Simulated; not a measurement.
## Screened interactions in RbMnF3 (Pm-3m)

How strongly is the local Coulomb interaction screened in RbMnF3 (Pm-3m)?

Main program and level: unnamed code; non-magnetic LDA, then constrained RPA, plane waves, PAW.

## 1. The starting structure

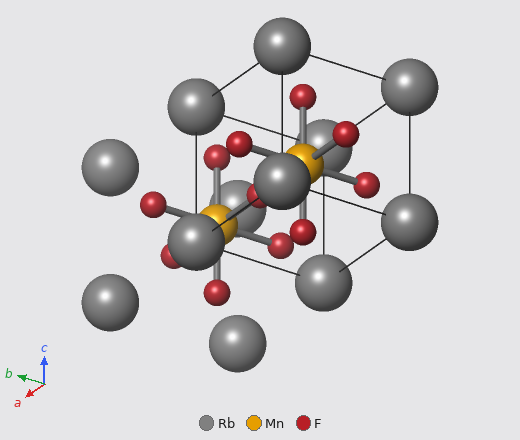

Start, viewed from a free direction; rubidium grey, manganese orange, fluorine red. 2×1×1 cells are drawn. Some periodic images of atoms are drawn too.

Coordinates:

```cif
data_structure
_symmetry_space_group_name_H-M 'Pm-3m'
_symmetry_Int_Tables_number 221
_cell_length_a 4.2325
_cell_length_b 4.2325
_cell_length_c 4.2325
_cell_angle_alpha 90.000
_cell_angle_beta 90.000
_cell_angle_gamma 90.000
_cell_volume 75.82
loop_
_atom_site_label
_atom_site_type_symbol
_atom_site_symmetry_multiplicity
_atom_site_Wyckoff_symbol
_atom_site_fract_x
_atom_site_fract_y
_atom_site_fract_z
_atom_site_occupancy
Rb1 Rb 1 a 0.00000 0.00000 0.00000 1
Mn1 Mn 1 b 0.50000 0.50000 0.50000 1
F1 F 3 c 0.00000 0.50000 0.50000 1
```

The cell and positions are those that the Materials Project relaxed with its own functionals (PBE, PBE+U or r2SCAN), kept fixed. The default PAW set here is soft_2. Its files were made with PBE.

## 2. LDA bands and orbital weights

This step: DFT, LDA, plane waves, PAW.

Input file input.yaml:

```yaml
crystal:
  lattice:
    - [0.0, -4.23247214, 0.0]
    - [-4.23247214, 0.0, 0.0]
    - [0.0, 0.0, -4.23247214]
  atoms:
    - { symbol: Rb, position: [0.0, 0.0, 0.0] }
    - { symbol: Mn, position: [0.5, 0.5, 0.5] }
    - { symbol: F, position: [0.5, 0.0, 0.5] }
    - { symbol: F, position: [0.5, 0.5, 0.0] }
    - { symbol: F, position: [0.0, 0.5, 0.5] }
kpoints:
  mp_grid: { grid: [8, 8, 8] }
  band_path:
    path:
      - [[0.0, 0.0, 0.0], [0.0, 0.5, 0.0], [0.5, 0.5, 0.0], [0.0, 0.0, 0.0], [0.5, 0.5, 0.5], [0.0, 0.5, 0.0]]
      - [[0.5, 0.5, 0.5], [0.5, 0.5, 0.0]]
    npoints: 10
hamiltonian:
  xc: lda
scf:
  occupations: { method: gaussian, width: 0.08 }
  n_extra_bands: 19
  max_iter: 150
output:
  eigenvalues: true
  forces: true
  stress: true
  fatbands: true
  write_density: true
  write_potential: true
  elf: true
  volumetric_format: npy
```

Command:

```bash
$ dft run input.yaml --threads 4 --pin off --max-ram 9216MiB --backend cpu --events-out ev --progress --plain --runs-dir out
```

Numbers of over 12 decimals in the logs are rounded to 6 here.

What it wrote:

```text
scf.n_extra_bands = 19 over 23 filled bands (N_el = 45.0): the run solves 42 bands
Engine: dft, aarch64-unknown-linux-gnu
Pseudopotentials: kind: paw
Pseudopotential: Rb, paw, valence charge 9, recommended cutoff 420 eV (normal), Rb.paw
Pseudopotential: Mn, paw, valence charge 15, recommended cutoff 420 eV (normal), Mn.paw
Pseudopotential: F, paw, valence charge 7, recommended cutoff 420 eV (normal), F.paw
Functional definition: SPW92
  exchange = slater_x
  correlation = pw_c
Crystal: 5 atoms, lattice volume = 75.820 Å³
Basis set: ecut = 420 eV, 1503 PW (Γ)
Bands: 42, of which v1, the nominal top of the filled ones, is band 23 counted from 1 (22 counted from 0)
Symmetry: 48 space group operations
Space group: Pm-3m (ITA 221), of the structure as read, at distance tolerance 4.2e-5 Å
k-points: 35 of 512
Non-local potential: Rb, projectors of the file, l = 0: 3, l = 1: 2, l = 2: 2
Non-local potential: Mn, projectors of the file, l = 0: 3, l = 1: 2, l = 2: 3, l = 3: 1
Non-local potential: F, projectors of the file, l = 0: 2, l = 1: 2, l = 2: 1
PAW form: soft (Blöchl's): semilocal exchange-correlation on the pseudo side does not see the compensation charge
PAW frozen core: Rb, regenerated for the run's functional, and the local potential with it (the file was generated under x = pbe(κ = 0.804, μ = 0.219515), c = pbe(β = 0.066725))
PAW frozen core: Mn, regenerated for the run's functional, and the local potential with it (the file was generated under x = pbe(κ = 0.804, μ = 0.219515), c = pbe(β = 0.066725))
PAW frozen core: F, regenerated for the run's functional, and the local potential with it (the file was generated under x = pbe(κ = 0.804, μ = 0.219515), c = pbe(β = 0.066725))
PAW one-centre angular grid: Rb, 110 points (default); XC on 64 Gauss nodes
PAW one-centre angular grid: Mn, 590 points (default); XC on 64 Gauss nodes
PAW one-centre angular grid: F, 110 points (default); XC on 64 Gauss nodes
Initial density: superposition of atomic densities (neutral atoms: chi_scale 0, normalization atom), corrected by the library's trained network
Initial wavefunctions: pseudopotential atomic-orbital guess
Functional: x = slater, c = lda
SCF iter   1: F=—  HF=-9394.428820 eV  |F-HF|=—  |Δ(HF+E_count)|=         —  Δρ=2.44e-2  dr2=2.54e-1  ethr=1.77e-3  ⟨swp⟩=5.9  Hψ=6613  notcnv=0  defer=246
preconditioner: auto → LDOS  [metal: Δε(μ)=0.022 eV  Ē_g=19.659 eV  σ=0.080 eV  W_gap=0.16  n_scr=18 (ndim 8)  ℏωp=25.9 eV  f_vac=0.056  D(μ)=12.90/eV (n_scr^D=202)  β→1.0]
SCF iter   2: F=—  HF=-9394.376530 eV  |F-HF|=—  |Δ(HF+E_count)|=   5.23e-2  Δρ=1.32e-2  dr2=5.64e-2  ethr=5.64e-4  ⟨swp⟩=2.2  Hψ=2647  notcnv=0  defer=386
SCF iter   3: F=—  HF=-9394.361221 eV  |F-HF|=—  |Δ(HF+E_count)|=   1.53e-2  Δρ=3.51e-3  dr2=8.65e-3  ethr=1.25e-4  ⟨swp⟩=2.0  Hψ=2150  notcnv=0  defer=386
SCF iter   4: F=—  HF=-9394.360213 eV  |F-HF|=—  |Δ(HF+E_count)|=   1.01e-3  Δρ=2.65e-3  dr2=5.17e-3  ethr=1.92e-5  ⟨swp⟩=2.7  Hψ=1820  notcnv=0  defer=386
SCF iter   5: F=—  HF=-9394.359546 eV  |F-HF|=—  |Δ(HF+E_count)|=   6.67e-4  Δρ=1.67e-3  dr2=2.26e-3  ethr=1.15e-5  ⟨swp⟩=1.0  Hψ=1082  notcnv=0  defer=386
SCF iter   6: F=—  HF=-9394.359030 eV  |F-HF|=—  |Δ(HF+E_count)|=   5.16e-4  Δρ=3.42e-4  dr2=7.09e-5  ethr=5.03e-6  ⟨swp⟩=1.9  Hψ=1177  notcnv=0  defer=386
SCF iter   7: F=—  HF=-9394.359020 eV  |F-HF|=—  |Δ(HF+E_count)|=   9.97e-6  Δρ=6.22e-5  dr2=1.68e-6  ethr=1.58e-7  ⟨swp⟩=2.1  Hψ=1543  notcnv=0  defer=383
SCF iter   8: F=-9394.359020 eV  HF=-9394.359020 eV  |F-HF|=1.23e-8  |Δ(HF+E_count)|=   2.65e-7  Δρ=6.80e-6  dr2=1.89e-8  ethr=2.22e-10  ⟨swp⟩=14.7  Hψ=11985  notcnv=0
SCF 1 converged in 8 iterations: F = -9394.359020 eV  dr2 = 1.89e-8
  greatest PAW one-centre occupation: 1.001 electrons in one spin orbital (limit 2), on the Mn atom at site 1 (counted from 0), in its partial waves of l = 1
NSCF: frozen V_eff on 62 k-points
SCF converged after 8 iterations
Free energy (F): -9394.359020 eV
Harris-Foulkes:  -9394.359020 eV  (|F-HF|=1.23e-8)
Internal energy: -9394.318989 eV  (E = F + TS)
E sigma→0 (E₀):  -9394.339004 eV
Entropy (-TS):   -0.040031 eV (-8.006 meV/atom)
Fermi energy:    7.115178 eV
--- Per-component energies (eV) ---
  E_band       = -488.665101
  E_kinetic    = 1106.815683
  E_local      = -4936.689453  (includes V_loc(G=0)·N_el)
  E_nonlocal   = 656.563579
  E_hartree    = 1903.836133
  E_xc         = -471.807084
  E_vxc        = -579.125481  (∫ρ·V_xc dr)
  E_paw        = -4330.598663  (= ΣΔE_a)
  E_vpaw       = -543.898862  (= ΣTr[D̂ρ^β])
  E_aug_tail   = 0.005985  (compensation charges beyond the density's cutoff)
  E_ewald      = -3323.440135
  E_core_change = 0.994967  (= ΣΔE_core)
  E_smearing   = -0.040031  (= −TS)
  E_closure    = -0.000000  (closes the sum)
  Σ components = -9394.359020   (vs F -9394.359020, Δ=0.00e0)
--- Forces (eV/Å), atoms counted from 1 ---
  atom   1  Rb     0.00000000     0.00000000     0.00000000
  atom   2  Mn    -0.00000000     0.00000000    -0.00000000
  atom   3  F     -0.00000000    -0.00000000     0.00000000
  atom   4  F     -0.00000000     0.00000000    -0.00000000
  atom   5  F     -0.00000000     0.00000000     0.00000000
  max |Σ_I F_I| component: 1.22e-28 eV/Å
--- Stress (GPa, compression-positive) ---
      -14.538008       0.000000       0.000000
       -0.000000     -14.538008      -0.000000
        0.000000       0.000000     -14.538008
  P = ⅓ Tr σ = -14.5380 GPa (-145.380 kbar)
--- Band table (eV; the first three rows and the last of 35) ---
  k-point 0: bands = [... 19 lower, 2.2021, 6.5229, 6.5229, 6.5229, 6.9519, 6.9519, 8.8986, 12.1891, ... 15 higher]
  k-point 1: bands = [... 19 lower, 2.1664, 6.5277, 6.5957, 6.5957, 6.9537, 7.1025, 9.1715, 12.3144, ... 15 higher]
  k-point 2: bands = [... 19 lower, 2.0839, 6.5393, 6.7675, 6.7675, 6.9577, 7.3995, 9.9189, 12.6313, ... 15 higher]
  k-point 34: bands = [... 19 lower, 2.4411, 7.3132, 7.3132, 7.3132, 8.6466, 8.6466, 12.2692, 12.2692, ... 15 higher]
```

Run time: 3.9 s. Hardware: 4 threads of Arm Neoverse V2, shared host; peak memory 0.43 GiB.

The column dr2 measures how far the density is from self-consistency, as an energy; F and HF (Harris–Foulkes) agree once it is small.

Numbers from this step:

- pressure: -14.54 GPa

Electronic bands along the path, in eV, zero at the Fermi level:

| point | band 20 | band 21 | band 22 | band 23 | band 24 | band 25 | band 26 | band 27 |
| --- | --- | --- | --- | --- | --- | --- | --- | --- |
| Γ | -4.91 | -0.59 | -0.59 | -0.59 | -0.16 | -0.16 | 1.78 | 5.07 |
| X | -5.15 | -0.56 | -0.15 | -0.11 | -0.11 | 0.61 | 4.66 | 5.03 |
| M | -4.69 | -0.11 | -0.11 | 0.14 | 0.19 | 1.53 | 5.34 | 6.48 |
| Γ | -4.91 | -0.59 | -0.59 | -0.59 | -0.16 | -0.16 | 1.78 | 5.07 |
| R | -4.67 | 0.20 | 0.20 | 0.20 | 1.53 | 1.53 | 5.15 | 5.15 |
| X | -5.15 | -0.56 | -0.15 | -0.11 | -0.11 | 0.61 | 4.66 | 5.03 |
| jump to R | -4.67 | 0.20 | 0.20 | 0.20 | 1.53 | 1.53 | 5.15 | 5.15 |
| M | -4.69 | -0.11 | -0.11 | 0.14 | 0.19 | 1.53 | 5.34 | 6.48 |

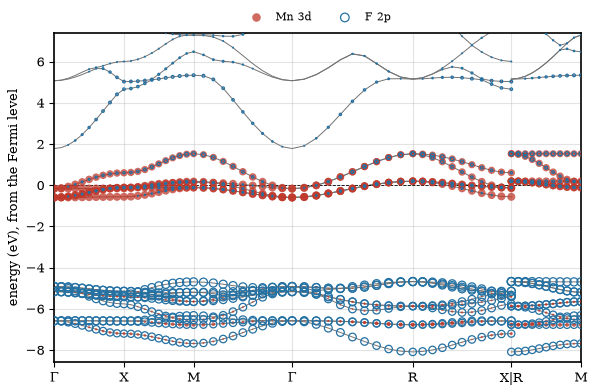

Electronic bands along the path; dots are coloured as in the legend, and their area grows with the weight.

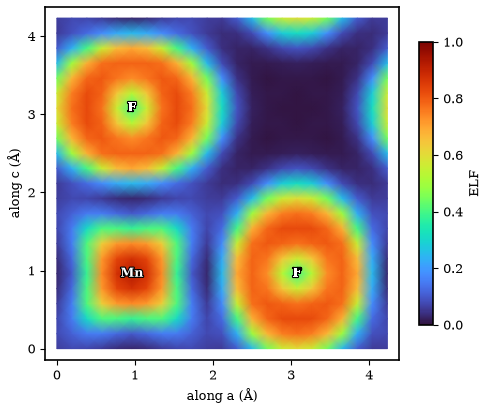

ELF in the ac plane at fractional y = 0.500, with atoms of Mn and F within 0.2 Å of it. It is the smooth field of the valence electrons, not physical close to the nuclei. The map starts off the cell's origin, so that atoms lie inside it.

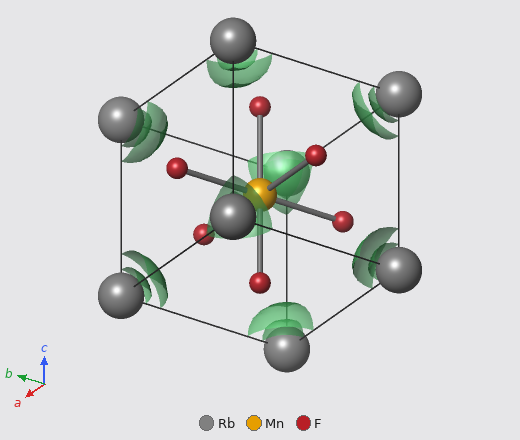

Surface of ELF = 0.84.

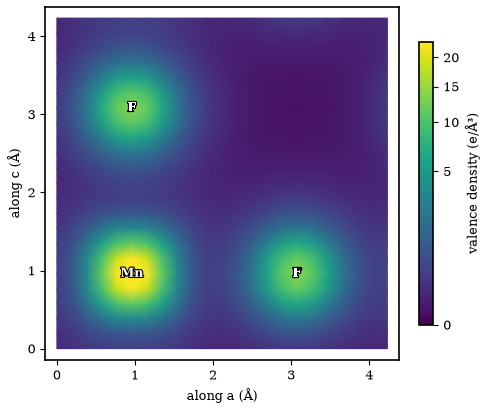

Valence density in the ac plane at fractional y = 0.500, with atoms of Mn and F within 0.2 Å of it. It is the smooth field of the valence electrons, not physical close to the nuclei. The map starts off the cell's origin, so that atoms lie inside it. The colour scale is stretched toward low values.

## 3. Constrained RPA: Mn d, bands v3 to c2, 4×4×4 mesh, medium accuracy

Constrained RPA screens the interaction with every transition except those inside the target bands, which a later many-body model would treat itself.

This step: constrained RPA on LDA, plane waves, PAW.

input.yaml, the sections that differ from step 2:

```yaml
kpoints:
  mp_grid: { grid: [8, 8, 8] }
output:
  crpa:
    kmesh: [4, 4, 4]
    target_bands: [v3, c2]
    projections: [{ species: Mn, l: d, shell: 3 }]
  local_orbitals:
    kmesh: [8, 8, 8]
    orbitals: [{ species: Mn, l: d, shell: 3 }]
    window: { bands: [v3, c2] }
    seedname: lo
# crystal, hamiltonian, scf: as in step 2
```

What it wrote:

```text
[...]
Crystal: 5 atoms, lattice volume = 75.820 Å³
Basis set: ecut = 420 eV, 1503 PW (Γ)
Bands: 42, of which v1, the nominal top of the filled ones, is band 23 counted from 1 (22 counted from 0)
Symmetry: 48 space group operations
[...]
k-points: 35 of 512
[...]
SCF iter   1: F=—  HF=-9394.428823 eV  |F-HF|=—  |Δ(HF+E_count)|=         —  Δρ=2.44e-2  dr2=2.54e-1  ethr=1.77e-3  ⟨swp⟩=5.9  Hψ=6613  notcnv=0  defer=246
[...]
SCF iter   8: F=-9394.359020 eV  HF=-9394.359020 eV  |F-HF|=1.23e-8  |Δ(HF+E_count)|=   2.65e-7  Δρ=6.80e-6  dr2=1.88e-8  ethr=2.22e-10  ⟨swp⟩=8.9  Hψ=7626  notcnv=0
SCF 1 converged in 8 iterations: F = -9394.359020 eV  dr2 = 1.88e-8
[...]
NSCF: frozen V_eff on 38 k-points
[...]
cRPA screening: q 1/64
cRPA screening: q 2/64
cRPA screening: q 8/64 (q-point 3)
cRPA screening: q 11/64 (q-point 6)
cRPA screening: q 23/64 (q-point 7)
cRPA screening: q 35/64 (q-point 11)
cRPA screening: q 38/64 (q-point 22)
cRPA screening: q 46/64 (q-point 23)
cRPA screening: q 58/64 (q-point 27)
cRPA screening: q 64/64 (q-point 43)
SCF converged after 8 iterations
Free energy (F): -9394.359020 eV
[...]
Internal energy: -9394.318989 eV  (E = F + TS)
E sigma→0 (E₀):  -9394.339004 eV
Entropy (-TS):   -0.040031 eV (-8.006 meV/atom)
Fermi energy:    7.115178 eV
[...]
--- Band table (eV; the first three rows and the last of 35) ---
  k-point 0: bands = [... 19 lower, 2.2021, 6.5229, 6.5229, 6.5229, 6.9519, 6.9519, 8.8986, 12.1891, ... 15 higher]
  k-point 1: bands = [... 19 lower, 2.1664, 6.5277, 6.5957, 6.5957, 6.9537, 7.1025, 9.1715, 12.3144, ... 15 higher]
  k-point 2: bands = [... 19 lower, 2.0839, 6.5393, 6.7675, 6.7675, 6.9577, 7.3995, 9.9189, 12.6313, ... 15 higher]
  k-point 34: bands = [... 19 lower, 2.4411, 7.3132, 7.3132, 7.3132, 8.6466, 8.6466, 12.2692, 12.2692, ... 15 higher]
--- cRPA (band scheme, projected local orbitals): target bands 21..25 (1-based), 5 Wannier function(s), 4×4×4 mesh, 50 bands' worth read of 55 solved, ecut_chi 136.0 eV, v(q+G=0) probe_charge, pair densities all_electron ---
  bands read: the sum over 50 bands ends inside a degenerate multiplet in 1 slot, whose members it reads at an even weight; the widest, k=42: bands 49 to 51 (counted from 1) at 2/3 each
  χ-basis size per q: N_G = 256..284
  window electrons = 5.0000, filled by tetrahedron_uncorrected; constrained ε̄⁻¹(q = 0, 0) head = 0.396733; min gauge Gram eig = 0.7714
  Kanamori averages over each shell's own Wannier functions (sites counted from 0, functions from 1):
    Site 1, 3D, 5 of 5 d orbitals (Wannier functions 1, 2, 3, 4, 5; wannier90's mr 1, 2, 3, 4, 5):
      screened: U = 7.0583 eV, U' = 5.9188 eV, J = 0.5770 eV
      screened d-shell averages: U_bar = F0 = 6.1467 eV, J_bar = 0.8049 eV
      screened, to within: U = 1.7e-2 eV, U' = 1.7e-2 eV, J = 8.8e-4 eV
      screened d-shell averages, to within: U_bar = 1.5e-2 eV, J_bar = 1.3e-3 eV
      bare: V = 20.6342 eV, V' = 19.2038 eV, J = 0.7030 eV
      bare d-shell averages: V_bar = F0 = 19.4899 eV, J_bar = 0.9890 eV
  Hermiticity witness max|P − P†| over intra, direct and exchange elements: 1.07e-14 eV (screened), 3.55e-15 eV (bare)
  Reality witness max|Im| over intra, direct and exchange elements: 1.20e-17 eV (screened), 9.29e-19 eV (bare)
```

Run time: 77 s. Hardware: 4 threads; peak memory 0.62 GiB; 4.9 min of CPU time.

Numbers from this step:

```
U                                                 : 7.058 eV
U prime (inter-orbital)                           : 5.919 eV
J                                                 : 0.5770 eV
bare V                                            : 20.63 eV
bare J                                            : 0.7030 eV
stated bound on U                                 : 0.01620 eV
U over bare V                                     : 0.3421
electrons in the window                           : 5.000
head of the constrained inverse dielectric matrix : 0.3967
least eigenvalue of the projection's overlap      : 0.7714
target functions                                  : 5
bands in the sums                                 : 50
r.m.s. miss of the model bands                    : 2.19e-5 eV
width of the target bands                         : 2.124 eV
weight of the projected orbitals in the window    : 0.9079
```

On the Mn d shell, screening brings the on-site interaction from 20.6 eV down to U = 7.06 eV.

Kanamori averages over each shell's functions. Crpa shells, by row:

| site | element | shell | orbitals | U (eV) | U' (eV) | J (eV) | bare V (eV) | bare V' (eV) | bare J (eV) | bound on U (eV) |
| --- | --- | --- | --- | --- | --- | --- | --- | --- | --- | --- |
| 2 | Mn | 3D | 5 | 7.058 | 5.919 | 0.577 | 20.63 | 19.2 | 0.703 | 0.0162 |

Density-density elements U_iijj, eV. U matrix, by row:

| orbital | Mn2 dz2 | Mn2 dxz | Mn2 dyz | Mn2 dx2-y2 | Mn2 dxy |
| --- | --- | --- | --- | --- | --- |
| Mn2 dz2 | 6.969 | 6.12 | 6.12 | 5.614 | 5.68 |
| Mn2 dxz | 6.12 | 7.118 | 5.911 | 5.827 | 5.911 |
| Mn2 dyz | 6.12 | 5.911 | 7.118 | 5.827 | 5.911 |
| Mn2 dx2-y2 | 5.614 | 5.827 | 5.827 | 6.969 | 6.267 |
| Mn2 dxy | 5.68 | 5.911 | 5.911 | 6.267 | 7.118 |

Exchange elements U_ijji, eV. J matrix, by row:

| orbital | Mn2 dz2 | Mn2 dxz | Mn2 dyz | Mn2 dx2-y2 | Mn2 dxy |
| --- | --- | --- | --- | --- | --- |
| Mn2 dz2 | - | 0.462 | 0.462 | 0.678 | 0.697 |
| Mn2 dxz | 0.462 | - | 0.617 | 0.618 | 0.617 |
| Mn2 dyz | 0.462 | 0.617 | - | 0.618 | 0.617 |
| Mn2 dx2-y2 | 0.678 | 0.618 | 0.618 | - | 0.383 |
| Mn2 dxy | 0.697 | 0.617 | 0.617 | 0.383 | - |

Projected local orbitals of the target window. The electronic bands at the labelled points (eV, zero at the Fermi level; # counts the bands kept):

| point | #1 | #2 | #3 | #4 | #5 |
| --- | --- | --- | --- | --- | --- |
| Γ | -0.59 | -0.59 | -0.59 | -0.16 | -0.16 |
| X | -0.56 | -0.15 | -0.11 | -0.11 | 0.61 |
| M | -0.11 | -0.11 | 0.14 | 0.19 | 1.53 |
| Γ | -0.59 | -0.59 | -0.59 | -0.16 | -0.16 |
| R | 0.20 | 0.20 | 0.20 | 1.53 | 1.53 |
| X | -0.56 | -0.15 | -0.11 | -0.11 | 0.61 |
| jump to R | 0.20 | 0.20 | 0.20 | 1.53 | 1.53 |
| M | -0.11 | -0.11 | 0.14 | 0.19 | 1.53 |

The same for Kohn-Sham, solved directly:

| point | #1 | #2 | #3 | #4 | #5 |
| --- | --- | --- | --- | --- | --- |
| Γ | -0.59 | -0.59 | -0.59 | -0.16 | -0.16 |
| X | -0.56 | -0.15 | -0.11 | -0.11 | 0.61 |
| M | -0.11 | -0.11 | 0.14 | 0.19 | 1.53 |
| Γ | -0.59 | -0.59 | -0.59 | -0.16 | -0.16 |
| R | 0.20 | 0.20 | 0.20 | 1.53 | 1.53 |
| X | -0.56 | -0.15 | -0.11 | -0.11 | 0.61 |
| R | 0.20 | 0.20 | 0.20 | 1.53 | 1.53 |
| M | -0.11 | -0.11 | 0.14 | 0.19 | 1.53 |

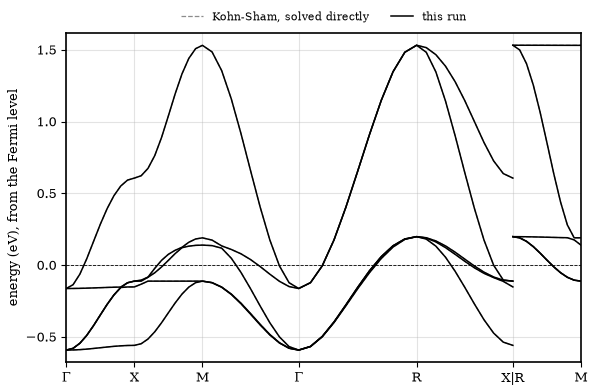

Electronic bands along the path; dashed: Kohn-Sham, solved directly.

Onsite levels, by row:

| orbital | level less Fermi level (eV) |
| --- | --- |
| Mn2 dz2 | 0.6077 |
| Mn2 dxz | -0.1537 |
| Mn2 dyz | -0.1537 |
| Mn2 dx2-y2 | 0.6077 |
| Mn2 dxy | -0.1537 |

Largest distinct elements between sites. Hoppings, by row:

| from | to | cell | distance (Å) | t (eV) |
| --- | --- | --- | --- | --- |
| Mn2 dz2 | Mn2 dz2 | 0 0 -1 | 4.232 | -0.2772 |
| Mn2 dx2-y2 | Mn2 dx2-y2 | -1 0 0 | 4.232 | -0.2088 |
| Mn2 dz2 | Mn2 dx2-y2 | 1 0 0 | 4.232 | -0.1185 |
| Mn2 dxz | Mn2 dxz | 0 1 0 | 4.232 | -0.0948 |
| Mn2 dz2 | Mn2 dz2 | 0 1 0 | 4.232 | -0.072 |
| Mn2 dx2-y2 | Mn2 dx2-y2 | -1 -1 0 | 5.986 | 0.0297 |
| Mn2 dz2 | Mn2 dz2 | 0 1 1 | 5.986 | 0.0195 |
| Mn2 dx2-y2 | Mn2 dz2 | 0 -1 1 | 5.986 | -0.0176 |
| Mn2 dz2 | Mn2 dz2 | 0 0 2 | 8.465 | -0.0137 |
| Mn2 dz2 | Mn2 dz2 | -1 -1 0 | 5.986 | -0.011 |
| Mn2 dx2-y2 | Mn2 dx2-y2 | -2 0 0 | 8.465 | -0.0103 |
| Mn2 dxz | Mn2 dxz | 0 1 -1 | 5.986 | -0.0099 |

[end of part 1 of 2]

[Paths, hosts, dates, memory and timing lines, banners, echoed tables and standing remarks are left out of the program output.]

[Logs are printed without paths, hosts, clocks, repeated set-up lines and the standing remarks that a program may print on its own settings, such as how far it seeks lower states.]

[Runs of the session that timed out or met a known fault of the program may be left out.]

[Hosts, paths, dates, database ids (printed as entryN), source tags and the programs' standing remarks are cut or masked in the printed files.]
